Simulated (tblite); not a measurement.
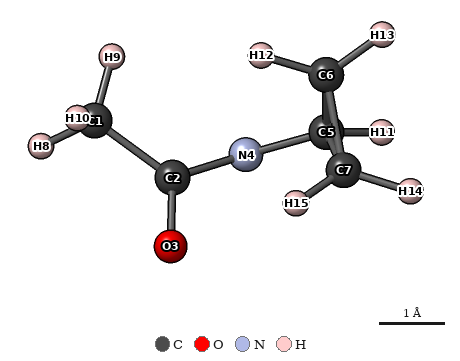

This is the input geometry for a relaxation of C₅H₈NO (multiplicity 2). A ball-and-stick model, seen at a tilt.

These are results of GFN2-xTB geometry optimisation, gas phase (tblite 0.8.0), not measurements.

```xyz
15

C     2.3475    0.0911    0.1111
C     1.1785   -0.0674   -0.8306
O     1.0567    0.7645   -1.7689
N     0.2473   -1.1346   -0.6682
C    -1.1160   -0.9275   -0.2779
C    -1.4004    0.0515    0.8101
C    -1.6925    0.4046   -0.6390
H     3.3033   -0.2151   -0.3479
H     2.1746   -0.5349    1.0087
H     2.3503    1.1898    0.3539
H    -1.7896   -1.7909   -0.4477
H    -0.4921    0.5503    1.2157
H    -2.3191    0.0040    1.4369
H    -2.7401    0.3663   -0.9861
H    -1.1127    1.2564   -1.0033
```

> What does the optimiser find from here?

After 60 geometry steps the energy has fallen by 21.0 kcal/mol. H10 moves most after the best rigid fit: 0.69 Å. By element the largest moves are H 0.69 Å, O 0.60 Å, N 0.46 Å, C 0.36 Å. Near-neighbour distances that change, for instance: C2–N4 1.426 → 1.344 Å, C5–C7 1.496 → 1.556 Å, C5–C6 1.491 → 1.547 Å, C6–C7 1.520 → 1.467 Å. Bond angles that change, for instance: C5–C7–H15 124.8° → 114.4°, C1–C2–N4 120.9° → 112.6°, N4–C5–C7 115.4° → 123.4°. Among other motions, torsion angles change about C2–N4 by about 35°.

History of the run:

| step | E − E(0), kcal/mol |
| --- | --- |
| 0 | 0.00 |
| 1 | -7.88 |
| 2 | -11.87 |
| 3 | -13.58 |
| 4 | -15.47 |
| 5 | -16.40 |
| 6 | -17.13 |
| 7 | -17.49 |
| 8 | -17.75 |
| 9 | -17.95 |
| 10 | -18.12 |
| 13 | -18.37 |
| 15 | -18.54 |
| 18 | -18.81 |
| 21 | -19.09 |
| 23 | -19.29 |
| 26 | -19.44 |
| 28 | -19.49 |
| 31 | -19.70 |
| 34 | -20.04 |
| 36 | -20.22 |
| 39 | -20.35 |
| 42 | -20.47 |
| 44 | -20.59 |
| 47 | -20.77 |
| 49 | -20.87 |
| 52 | -20.98 |
| 55 | -21.01 |
| 57 | -21.01 |
| 60 | -21.01 |

The structure at the end:

```xyz
15

C     2.5594   -0.0716    0.0174
C     1.1860    0.1668   -0.5707
O     0.9346    1.1143   -1.3030
N     0.3337   -0.8418   -0.3182
C    -1.0020   -0.7976   -0.1942
C    -1.7021    0.2290    0.7276
C    -1.8719    0.3794   -0.7218
H     3.2211   -0.4149   -0.7754
H     2.5178   -0.8249    0.7979
H     2.9521    0.8645    0.4064
H    -1.4611   -1.7802   -0.2414
H    -1.0432    0.9150    1.2388
H    -2.5146   -0.1553    1.3256
H    -2.7980    0.0765   -1.1861
H    -1.3160    1.1487   -1.2360
```

After the run, drawn alike:

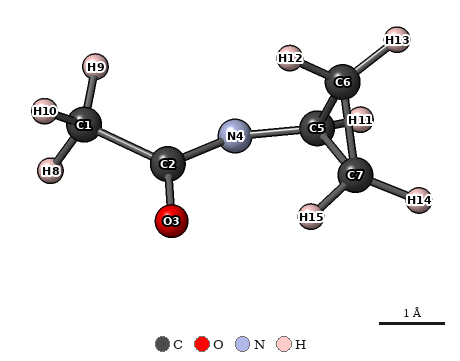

Time and hardware: the GFN2-xTB geometry optimisation behind this (15 atoms in its input) took 0.25 s (wall time) on one thread of Intel Xeon 6975P-C, with a peak memory of 0.18 GiB. The host was shared with other jobs.
